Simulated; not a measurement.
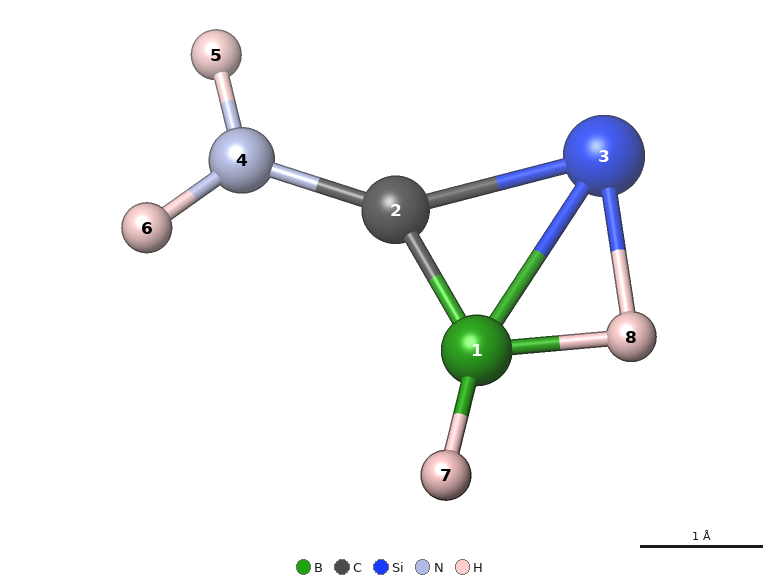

Orthographic view. Atoms fade into the background with distance from the viewer. The geometry was computed by an optimisation with PBE0-D4/def2-TZVP. No frequency run is at hand to confirm it as a minimum.

Give the geometry as a Z-matrix, atoms in numerical order, with these reference atoms: 2 to 1; 3 to 2, 1; 4 to 2, 1, 3; 5 to 4, 2, 1; 6 to 4, 5, 2; 7 to 1, 2, 4; 8 to 1, 7, 2.

```
B  
C    1   1.462
Si   2   1.785   1    79.7
N    2   1.339   1   136.7   3   180.0
H    4   1.003   2   121.7   1  -179.9
H    4   1.004   5   116.9   2  -179.8
H    1   1.190   2   140.7   4     0.0
H    1   1.275   7   108.4   2   180.0
```

Run time: the PBE0-D4/def2-TZVP run behind this (8 atoms in its input) needed 17 s on 2 threads of Intel Xeon 6975P-C. The host was shared, and the program was a development build.
